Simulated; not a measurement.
## Geometry relaxation, with input and output: S (part 1 of 2)

The run: geometry relaxation of S (P6/mmm, 3 atoms in the cell). Method and program: DFT, PBE, PAW with the program's default frozen-core files, scalar-relativistic, no spin polarisation.

The structure was built on a prototype by a generator; it need not be a known phase. Its volume is 0.51 times that of the source entry. It belongs to a series of runs on one base structure; here: omega relaxed under pressure, PAW files. Figures and captions count atoms from 1; the log counts them from 0 in places.

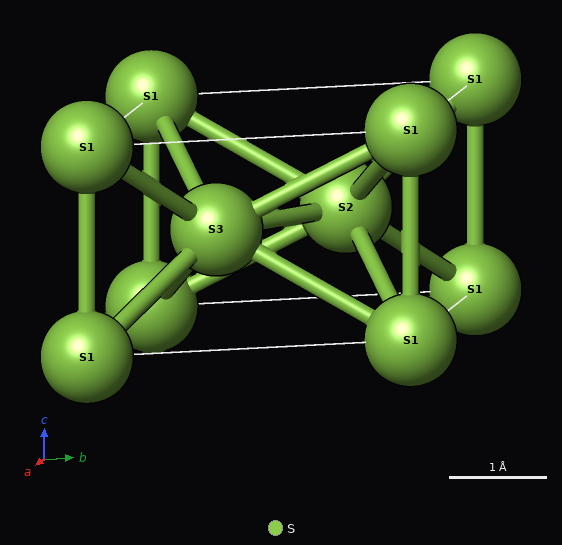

*The starting structure (ball-and-stick view of the cell of the calculation, seen slightly off an axis; atoms are numbered from 1 in the order of the input).*

**Input**
```yaml
crystal:
  lattice:
    - [3.5663552115, 0.0, 0.0]
    - [-1.7831776058, 3.0885542121, 0.0]
    - [0.0, 0.0, 2.2111402312]
  atoms:
    - { symbol: S, position: [0.0, 0.0, 0.0] }
    - { symbol: S, position: [0.3333333333, 0.6666666667, 0.5] }
    - { symbol: S, position: [0.6666666667, 0.3333333333, 0.5] }
kpoints:
  mp_grid: { grid: [10, 10, 14] }
scf:
  occupations: { method: fermi_dirac, width: 0.08 }
hamiltonian:
  xc: pbe
  pseudopotentials: { kind: paw }
output:
  forces: true
  stress: true
  eigenvalues: true
  write_density: true
  write_potential: true
  elf: true
  volumetric_format: npy
relax:
  f_tol: 0.005
  max_steps: 40
  cell: { p_target: 200.0, stress_tol: 0.1 }
```

Run on 1 thread of Intel Xeon (Sapphire Rapids), 64 GiB of memory available, shared host.

Launch command:
```bash
dft run input.yaml --threads 1 --pin off --max-ram 3584MiB --backend cpu --events-out ev --progress --plain --runs-dir out
```

**What the program printed**
```
Engine: dft, x86_64-unknown-linux-gnu
Pseudopotentials: kind: paw
Pseudopotential: S, paw, valence charge 6, recommended cutoff 420 eV (normal), S.paw
Functional definition: PBE
  parameter kappa = 0.804
  parameter beta = 0.06672455060314922
  exchange = pbe_x(kappa = kappa, mu = beta*pi^2/3)
  correlation = pbe_c(beta = beta)
Crystal: 3 atoms, lattice volume = 24.355 Å³
Basis set: ecut = 420 eV, 457 PW (Γ), exchange–correlation on 48×48×30 points (8 copies of the dense FFT grid, shifted against one another)
Bands: 13, of which v1, the nominal top of the filled ones, is band 9 counted from 1 (8 counted from 0)
Symmetry: 24 space group operations
Space group: P6/mmm (ITA 191), of the structure as read, at distance tolerance 2.9e-5 Å
k-points: 112 of 1400
Non-local potential: S, projectors of the file, l = 0: 2, l = 1: 2, l = 2: 2
PAW form: soft (Blöchl's): semilocal exchange-correlation on the pseudo side does not see the compensation charge
PAW one-centre angular grid: S, 110 points (default); XC on 64 Gauss nodes
Initial density: superposition of atomic densities (neutral atoms: chi_scale 0, normalization atom), corrected by the library's trained network
Initial wavefunctions: pseudopotential atomic-orbital guess
Functional: x = pbe(κ = 0.804, μ = 0.2195149727645171), c = pbe(β = 0.06672455060314922)
SCF iter   1: F=—  HF=-2693.952706 eV  |F-HF|=—  |Δ(HF+E_count)|=         —  Δρ=1.58e-2  dr2=2.87e-2  ethr=1.77e-3  ⟨swp⟩=5.2  Hψ=20207  notcnv=0  defer=10
automatic band count: the SCF goes on with 17 bands, as 13 were too few: the levels above may hold too much charge
preconditioner: auto → none  [metal: Δε(μ)=0.018 eV  Ē_g=17.725 eV  σ=0.080 eV  W_gap=0.06  n_scr=6 (ndim 8)  ℏωp=31.9 eV  f_vac=0.000  D(μ)=0.99/eV (n_scr^D=6)  sad-step TF]
SCF iter   2: F=—  HF=-2693.923840 eV  |F-HF|=—  |Δ(HF+E_count)|=   2.89e-2  Δρ=9.14e-3  dr2=9.36e-3  ethr=1.59e-4  ⟨swp⟩=1.1  Hψ=2806  notcnv=0  defer=48
SCF iter   3: F=—  HF=-2693.925381 eV  |F-HF|=—  |Δ(HF+E_count)|=   1.54e-3  Δρ=5.62e-4  dr2=6.51e-5  ethr=5.20e-5  ⟨swp⟩=2.2  Hψ=2672  notcnv=0  defer=49
SCF iter   4: F=—  HF=-2693.925400 eV  |F-HF|=—  |Δ(HF+E_count)|=   1.81e-5  Δρ=1.44e-4  dr2=2.51e-6  ethr=3.62e-7  ⟨swp⟩=2.1  Hψ=2575  notcnv=0  defer=49
iter 5 did not close the SCF: its close was put off for the readings that it lacked (scf_convergence_deferred on its scf_iter line)
SCF iter   5: F=-2693.925401 eV  HF=-2693.925401 eV  |F-HF|=2.84e-8  |Δ(HF+E_count)|=   1.42e-6  Δρ=1.56e-5  dr2=4.57e-8  ethr=1.39e-8  ⟨swp⟩=2.2  Hψ=2651  notcnv=0  defer=49
SCF iter   6: F=-2693.925401 eV  HF=-2693.925401 eV  |F-HF|=2.16e-9  |Δ(HF+E_count)|=   1.39e-8  Δρ=3.39e-6  dr2=2.93e-9  ethr=2.54e-10  ⟨swp⟩=8.1  Hψ=11113  notcnv=0
SCF 1 converged in 6 iterations: F = -2693.925401 eV  dr2 = 2.93e-9
  greatest PAW one-centre occupation: 0.906 electrons in one spin orbital (limit 2), on the S atom at site 0 (counted from 0), in its partial waves of l = 0
relax step   1: F+E_penalty+E_count = -2693.92540099 eV  Δ(F+E_penalty+E_count) = +0.000e0 eV  max|allowed force component| = 6.476e-17 eV/Å  Δτ_max = 0.0000 Å  P = +202.233 GPa  Ω = 24.355 Å³  (6 SCF iters, dr2 threshold 1.00e-7 eV, accepted)
Crystal: 3 atoms, lattice volume = 24.417 Å³
Basis set: ecut = 420 eV, 445 PW (Γ), exchange–correlation on 48×48×30 points (8 copies of the dense FFT grid, shifted against one another)
Bands: 17, of which v1, the nominal top of the filled ones, is band 9 counted from 1 (8 counted from 0)
Initial density: handed on by an earlier stage of this run
Initial wavefunctions: those handed on with the density
iter 1 solved again at ethr=1.13e-6 eV; its pass at ethr=3.10e-3 eV (dr2=2.03e-4 eV) is discarded
SCF iter   1: F=—  HF=-2694.016974 eV  |F-HF|=—  |Δ(HF+E_count)|=         —  Δρ=1.25e-3  dr2=2.34e-4  ethr=1.13e-6  ⟨swp⟩=2.1  Hψ=12037  notcnv=0
preconditioner: auto → none  [metal: Δε(μ)=0.057 eV  Ē_g=17.693 eV  σ=0.080 eV  W_gap=0.17  n_scr=6 (ndim 8)  ℏωp=31.9 eV  f_vac=0.000  D(μ)=0.94/eV (n_scr^D=6)]
SCF iter   2: F=—  HF=-2694.016966 eV  |F-HF|=—  |Δ(HF+E_count)|=   7.40e-6  Δρ=5.88e-4  dr2=3.89e-5  ethr=1.13e-6  ⟨swp⟩=1.0  Hψ=1904  notcnv=0
SCF iter   3: F=—  HF=-2694.016962 eV  |F-HF|=—  |Δ(HF+E_count)|=   3.94e-6  Δρ=6.93e-5  dr2=3.19e-7  ethr=2.16e-7  ⟨swp⟩=1.0  Hψ=1905  notcnv=0
iter 4 did not close the SCF: its close was put off for the readings that it lacked (scf_convergence_deferred on its scf_iter line)
SCF iter   4: F=-2694.016963 eV  HF=-2694.016963 eV  |F-HF|=1.79e-9  |Δ(HF+E_count)|=   4.55e-8  Δρ=4.25e-6  dr2=3.13e-9  ethr=1.77e-9  ⟨swp⟩=2.2  Hψ=2657  notcnv=0
iter 5 did not close the SCF: its close was put off for the readings that it lacked (scf_convergence_deferred on its scf_iter line)
SCF iter   5: F=-2694.016963 eV  HF=-2694.016963 eV  |F-HF|=8.19e-12  |Δ(HF+E_count)|=  9.45e-10  Δρ=7.23e-7  dr2=5.04e-11  ethr=1.74e-11  ⟨swp⟩=2.2  Hψ=2843  notcnv=0
SCF iter   6: F=-2694.016963 eV  HF=-2694.016963 eV  |F-HF|=9.09e-13  |Δ(HF+E_count)|=  1.82e-12  Δρ=9.34e-8  dr2=5.36e-13  ethr=1.00e-12  ⟨swp⟩=4.0  Hψ=7040  notcnv=0
SCF 2 converged in 6 iterations: F = -2694.016963 eV  dr2 = 5.36e-13
  greatest PAW one-centre occupation: 0.907 electrons in one spin orbital (limit 2), on the S atom at site 0 (counted from 0), in its partial waves of l = 0
relax step   2: F+E_penalty+E_count = -2694.01696252 eV  Δ(F+E_penalty+E_count) = -9.156e-2 eV  max|allowed force component| = 6.476e-17 eV/Å  Δτ_max = 0.0000 Å  P = +200.281 GPa  Ω = 24.417 Å³  energy of the carried Pulay correction = -3.215e-5 eV  (6 SCF iters, dr2 threshold 3.00e-7 eV, accepted)
Crystal: 3 atoms, lattice volume = 24.217 Å³
Basis set: ecut = 420 eV, 475 PW (Γ), exchange–correlation on 48×48×30 points (8 copies of the dense FFT grid, shifted against one another)
iter 1 solved again at ethr=4.10e-5 eV; its pass at ethr=3.10e-3 eV (dr2=7.38e-3 eV) is discarded
SCF iter   1: F=—  HF=-2693.836006 eV  |F-HF|=—  |Δ(HF+E_count)|=         —  Δρ=8.31e-3  dr2=7.94e-3  ethr=4.10e-5  ⟨swp⟩=1.7  Hψ=13272  notcnv=0
preconditioner: auto → none  [metal: Δε(μ)=0.019 eV  Ē_g=17.816 eV  σ=0.080 eV  W_gap=0.06  n_scr=6 (ndim 8)  ℏωp=32.0 eV  f_vac=0.000  D(μ)=1.27/eV (n_scr^D=8)]
SCF iter   2: F=—  HF=-2693.834306 eV  |F-HF|=—  |Δ(HF+E_count)|=   1.70e-3  Δρ=3.77e-3  dr2=1.30e-3  ethr=4.10e-5  ⟨swp⟩=1.0  Hψ=1904  notcnv=0
SCF iter   3: F=—  HF=-2693.834191 eV  |F-HF|=—  |Δ(HF+E_count)|=   1.16e-4  Δρ=4.88e-4  dr2=1.42e-5  ethr=7.22e-6  ⟨swp⟩=1.9  Hψ=2732  notcnv=0
SCF iter   4: F=—  HF=-2693.834315 eV  |F-HF|=—  |Δ(HF+E_count)|=   1.24e-4  Δρ=1.99e-5  dr2=5.73e-8  ethr=1.67e-9  ⟨swp⟩=7.0  Hψ=11841  notcnv=0
iter 5 did not close the SCF: its close was put off for the readings that it lacked (scf_convergence_deferred on its scf_iter line)
SCF iter   5: F=-2693.834315 eV  HF=-2693.834315 eV  |F-HF|=4.34e-10  |Δ(HF+E_count)|=   2.32e-8  Δρ=2.77e-6  dr2=1.04e-9  ethr=3.18e-10  ⟨swp⟩=2.1  Hψ=2872  notcnv=0
SCF iter   6: F=-2693.834315 eV  HF=-2693.834315 eV  |F-HF|=1.68e-11  |Δ(HF+E_count)|=  2.65e-10  Δρ=3.82e-7  dr2=2.64e-11  ethr=5.77e-12  ⟨swp⟩=3.7  Hψ=7635  notcnv=0
SCF 3 converged in 6 iterations: F = -2693.834315 eV  dr2 = 2.64e-11
  greatest PAW one-centre occupation: 0.905 electrons in one spin orbital (limit 2), on the S atom at site 0 (counted from 0), in its partial waves of l = 0
relax step   3: F+E_penalty+E_count = -2693.83431507 eV  Δ(F+E_penalty+E_count) = +1.826e-1 eV  max|allowed force component| = 1.634e-16 eV/Å  Δτ_max = 0.0000 Å  P = +205.181 GPa  Ω = 24.217 Å³  energy of the carried Pulay correction = +1.638e-5 eV  (6 SCF iters, dr2 threshold 3.00e-7 eV, accepted)
Crystal: 3 atoms, lattice volume = 24.447 Å³
Basis set: ecut = 420 eV, 499 PW (Γ), exchange–correlation on 48×48×30 points (8 copies of the dense FFT grid, shifted against one another)
iter 1 solved again at ethr=5.24e-7 eV; its pass at ethr=3.10e-3 eV (dr2=9.43e-5 eV) is discarded
SCF iter   1: F=—  HF=-2694.125944 eV  |F-HF|=—  |Δ(HF+E_count)|=         —  Δρ=1.06e-3  dr2=9.00e-5  ethr=5.24e-7  ⟨swp⟩=2.5  Hψ=12226  notcnv=0
preconditioner: auto → none  [metal: Δε(μ)=0.037 eV  Ē_g=17.725 eV  σ=0.080 eV  W_gap=0.11  n_scr=6 (ndim 8)  ℏωp=31.9 eV  f_vac=0.000  D(μ)=1.26/eV (n_scr^D=8)]
SCF iter   2: F=—  HF=-2694.126100 eV  |F-HF|=—  |Δ(HF+E_count)|=   1.57e-4  Δρ=5.24e-4  dr2=2.03e-5  ethr=5.00e-7  ⟨swp⟩=1.0  Hψ=1904  notcnv=0
iter 3 did not close the SCF: its close was put off for the readings that it lacked (scf_convergence_deferred on its scf_iter line)
SCF iter   3: F=-2694.126104 eV  HF=-2694.126104 eV  |F-HF|=1.06e-8  |Δ(HF+E_count)|=   3.67e-6  Δρ=2.02e-5  dr2=2.81e-8  ethr=1.13e-7  ⟨swp⟩=1.0  Hψ=1904  notcnv=0
iter 4 did not close the SCF: its close was put off for the readings that it lacked (scf_convergence_deferred on its scf_iter line)
SCF iter   4: F=-2694.126104 eV  HF=-2694.126104 eV  |F-HF|=7.00e-11  |Δ(HF+E_count)|=   7.76e-9  Δρ=2.21e-6  dr2=4.23e-10  ethr=1.56e-10  ⟨swp⟩=2.0  Hψ=2901  notcnv=0
iter 5 did not close the SCF: its close was put off for the readings that it lacked (scf_convergence_deferred on its scf_iter line)
SCF iter   5: F=-2694.126104 eV  HF=-2694.126104 eV  |F-HF|=4.55e-13  |Δ(HF+E_count)|=  3.09e-11  Δρ=3.61e-7  dr2=1.00e-11  ethr=2.35e-12  ⟨swp⟩=2.2  Hψ=2905  notcnv=0
SCF iter   6: F=-2694.126104 eV  HF=-2694.126104 eV  |F-HF|=4.55e-13  |Δ(HF+E_count)|=  4.55e-13  Δρ=5.03e-8  dr2=1.58e-13  ethr=1.00e-12  ⟨swp⟩=3.2  Hψ=6363  notcnv=0
SCF 4 converged in 6 iterations: F = -2694.126104 eV  dr2 = 1.58e-13
relax step   4: F+E_penalty+E_count = -2694.12610415 eV  Δ(F+E_penalty+E_count) = -2.918e-1 eV  max|allowed force component| = 6.476e-17 eV/Å  Δτ_max = 0.0000 Å  P = +199.360 GPa  Ω = 24.447 Å³  energy of the carried Pulay correction = -8.970e-5 eV  (6 SCF iters, dr2 threshold 3.00e-7 eV, accepted)
Crystal: 3 atoms, lattice volume = 24.468 Å³
iter 1 solved again at ethr=1.30e-6 eV; its pass at ethr=3.10e-3 eV (dr2=2.35e-4 eV) is discarded
SCF iter   1: F=—  HF=-2694.147955 eV  |F-HF|=—  |Δ(HF+E_count)|=         —  Δρ=1.40e-3  dr2=2.50e-4  ethr=1.30e-6  ⟨swp⟩=2.0  Hψ=13149  notcnv=0
preconditioner: auto → none  [metal: Δε(μ)=0.022 eV  Ē_g=17.729 eV  σ=0.080 eV  W_gap=0.07  n_scr=6 (ndim 8)  ℏωp=31.8 eV  f_vac=0.000  D(μ)=1.31/eV (n_scr^D=8)]
SCF iter   2: F=—  HF=-2694.148064 eV  |F-HF|=—  |Δ(HF+E_count)|=   1.10e-4  Δρ=6.08e-4  dr2=3.65e-5  ethr=1.30e-6  ⟨swp⟩=1.0  Hψ=1936  notcnv=0
SCF iter   3: F=—  HF=-2694.148059 eV  |F-HF|=—  |Δ(HF+E_count)|=   4.87e-6  Δρ=8.63e-5  dr2=4.41e-7  ethr=2.03e-7  ⟨swp⟩=1.9  Hψ=2819  notcnv=0
iter 4 did not close the SCF: its close was put off for the readings that it lacked (scf_convergence_deferred on its scf_iter line)
SCF iter   4: F=-2694.148060 eV  HF=-2694.148060 eV  |F-HF|=1.75e-9  |Δ(HF+E_count)|=   1.09e-7  Δρ=4.39e-6  dr2=3.02e-9  ethr=2.45e-9  ⟨swp⟩=1.1  Hψ=1956  notcnv=0
iter 5 did not close the SCF: its close was put off for the readings that it lacked (scf_convergence_deferred on its scf_iter line)
SCF iter   5: F=-2694.148060 eV  HF=-2694.148060 eV  |F-HF|=2.36e-11  |Δ(HF+E_count)|=   1.95e-9  Δρ=6.93e-7  dr2=5.79e-11  ethr=1.68e-11  ⟨swp⟩=2.4  Hψ=2901  notcnv=0
SCF iter   6: F=-2694.148060 eV  HF=-2694.148060 eV  |F-HF|=4.55e-13  |Δ(HF+E_count)|=  1.55e-11  Δρ=5.26e-8  dr2=2.86e-13  ethr=1.00e-12  ⟨swp⟩=4.0  Hψ=7230  notcnv=0
SCF 5 converged in 6 iterations: F = -2694.148060 eV  dr2 = 2.86e-13
  greatest PAW one-centre occupation: 0.904 electrons in one spin orbital (limit 2), on the S atom at site 0 (counted from 0), in its partial waves of l = 0
relax step   5: F+E_penalty+E_count = -2694.14805961 eV  Δ(F+E_penalty+E_count) = -2.196e-2 eV  max|allowed force component| = 1.480e-16 eV/Å  Δτ_max = 0.0000 Å  P = +199.396 GPa  Ω = 24.468 Å³  energy of the carried Pulay correction = -1.069e-4 eV  (6 SCF iters, dr2 threshold 3.00e-7 eV, rejected (line search))
Crystal: 3 atoms, lattice volume = 24.428 Å³
iter 1 solved again at ethr=7.39e-7 eV; its pass at ethr=3.10e-3 eV (dr2=1.33e-4 eV) is discarded
SCF iter   1: F=—  HF=-2694.102946 eV  |F-HF|=—  |Δ(HF+E_count)|=         —  Δρ=1.18e-3  dr2=1.86e-4  ethr=7.39e-7  ⟨swp⟩=2.1  Hψ=12483  notcnv=0
preconditioner: auto → none  [metal: Δε(μ)=0.011 eV  Ē_g=17.735 eV  σ=0.080 eV  W_gap=0.03  n_scr=6 (ndim 8)  ℏωp=31.9 eV  f_vac=0.000  D(μ)=1.24/eV (n_scr^D=8)]
SCF iter   2: F=—  HF=-2694.102895 eV  |F-HF|=—  |Δ(HF+E_count)|=   5.05e-5  Δρ=5.00e-4  dr2=2.53e-5  ethr=7.39e-7  ⟨swp⟩=1.9  Hψ=2736  notcnv=0
SCF iter   3: F=—  HF=-2694.103044 eV  |F-HF|=—  |Δ(HF+E_count)|=   1.49e-4  Δρ=7.62e-5  dr2=3.26e-7  ethr=1.41e-7  ⟨swp⟩=1.9  Hψ=2818  notcnv=0
SCF iter   4: F=—  HF=-2694.103047 eV  |F-HF|=—  |Δ(HF+E_count)|=   2.23e-6  Δρ=1.80e-6  dr2=3.98e-10  ethr=1.81e-9  ⟨swp⟩=1.1  Hψ=1928  notcnv=0
iter 5 did not close the SCF: its close was put off for the readings that it lacked (scf_convergence_deferred on its scf_iter line)
SCF iter   5: F=-2694.103047 eV  HF=-2694.103047 eV  |F-HF|=4.55e-13  |Δ(HF+E_count)|=  1.72e-10  Δρ=2.54e-7  dr2=4.96e-12  ethr=2.21e-12  ⟨swp⟩=2.1  Hψ=2905  notcnv=0
SCF iter   6: F=-2694.103047 eV  HF=-2694.103047 eV  |F-HF|=1.82e-12  |Δ(HF+E_count)|=  1.36e-12  Δρ=2.85e-8  dr2=5.59e-14  ethr=1.00e-12  ⟨swp⟩=3.0  Hψ=6350  notcnv=0
SCF 6 converged in 6 iterations: F = -2694.103047 eV  dr2 = 5.59e-14
relax step   6: F+E_penalty+E_count = -2694.10304657 eV  Δ(F+E_penalty+E_count) = +2.306e-2 eV  max|allowed force component| = 3.084e-16 eV/Å  Δτ_max = 0.0000 Å  P = +199.880 GPa  Ω = 24.428 Å³  energy of the carried Pulay correction = -8.270e-5 eV  (6 SCF iters, accepted)
Crystal: 3 atoms, lattice volume = 24.427 Å³
iter 1 solved again at ethr=1.91e-8 eV; its pass at ethr=3.10e-3 eV (dr2=3.44e-6 eV) is discarded
SCF iter   1: F=—  HF=-2694.102481 eV  |F-HF|=—  |Δ(HF+E_count)|=         —  Δρ=2.21e-4  dr2=5.71e-6  ethr=1.91e-8  ⟨swp⟩=2.9  Hψ=11717  notcnv=0
preconditioner: auto → none  [metal: Δε(μ)=0.022 eV  Ē_g=17.738 eV  σ=0.080 eV  W_gap=0.07  n_scr=6 (ndim 8)  ℏωp=31.9 eV  f_vac=0.000  D(μ)=1.23/eV (n_scr^D=6)]
SCF iter   2: F=—  HF=-2694.102636 eV  |F-HF|=—  |Δ(HF+E_count)|=   1.56e-4  Δρ=9.80e-5  dr2=8.70e-7  ethr=1.91e-8  ⟨swp⟩=1.9  Hψ=2811  notcnv=0
iter 3 did not close the SCF: its close was put off for the readings that it lacked (scf_convergence_deferred on its scf_iter line)
SCF iter   3: F=-2694.102636 eV  HF=-2694.102636 eV  |F-HF|=2.46e-9  |Δ(HF+E_count)|=   9.14e-8  Δρ=1.34e-5  dr2=1.04e-8  ethr=4.83e-9  ⟨swp⟩=1.8  Hψ=2759  notcnv=0
iter 4 did not close the SCF: its close was put off for the readings that it lacked (scf_convergence_deferred on its scf_iter line)
SCF iter   4: F=-2694.102636 eV  HF=-2694.102636 eV  |F-HF|=1.55e-11  |Δ(HF+E_count)|=   2.74e-9  Δρ=4.28e-7  dr2=2.67e-11  ethr=5.78e-11  ⟨swp⟩=1.2  Hψ=2005  notcnv=0
iter 5 did not close the SCF: its close was put off for the readings that it lacked (scf_convergence_deferred on its scf_iter line)
SCF iter   5: F=-2694.102636 eV  HF=-2694.102636 eV  |F-HF|=0.00e0  |Δ(HF+E_count)|=  1.32e-11  Δρ=6.61e-8  dr2=3.04e-13  ethr=1.00e-12  ⟨swp⟩=1.0  Hψ=1910  notcnv=0
SCF iter   6: F=-2694.102636 eV  HF=-2694.102636 eV  |F-HF|=4.55e-13  |Δ(HF+E_count)|=  4.55e-13  Δρ=1.72e-8  dr2=2.81e-14  ethr=1.00e-12  ⟨swp⟩=3.0  Hψ=6228  notcnv=0
SCF 7 converged in 6 iterations: F = -2694.102636 eV  dr2 = 2.81e-14
relax step   7: F+E_penalty+E_count = -2694.10263628 eV  Δ(F+E_penalty+E_count) = +4.103e-4 eV  max|allowed force component| = 2.344e-16 eV/Å  Δτ_max = 0.0000 Å  P = +199.954 GPa  Ω = 24.427 Å³  energy of the carried Pulay correction = -8.377e-5 eV  (6 SCF iters, dr2 threshold 3.00e-7 eV, accepted)
Crystal: 3 atoms, lattice volume = 24.426 Å³
iter 1 solved again at ethr=2.94e-9 eV; its pass at ethr=3.10e-3 eV (dr2=5.29e-7 eV) is discarded
```

Time and hardware: the run behind this (3 atoms in its input) took 18 s on one thread of Intel Xeon Platinum 8488C (Sapphire Rapids). The machine was shared with other jobs. The program was a development build.
